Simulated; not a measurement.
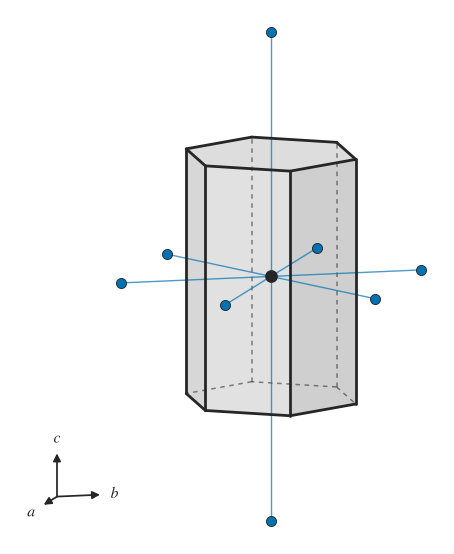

Crystal: Ga, coordinates from a relaxation at fixed volume with DFT r2SCAN, scalar-relativistic, plane waves, PAW; the starting structure was generated, so it need not be a known form of this composition. The Wigner–Seitz cell of the crystal's lattice, with lines to the lattice points that define its faces. Geometry calculated from the standardised cell; symmetry tolerance 0.002 Å.

a = 2.948 Å, b = 2.948 Å, c = 4.774 Å, α = 90.00°, β = 90.00°, γ = 120.00°; lattice centring P.

Describe the polyhedron.

A hexagonal prism: 8 faces (6 with 4 edges, 2 with 6 edges), 18 edges, 12 vertices. Its volume is that of the primitive cell, 35.9 Å³.

Which lattice vectors do the faces bisect?

```
example  length (Å)  faces  edges of each  area (Å²)
  a + b        2.95      6              4        8.1
      c        4.77      2              6        7.5
```

Cost: the r2SCAN fixed-volume relaxation behind this (2 atoms in its input) took 23 s of wall time on 2 threads (processor not recorded). The program was a development build.
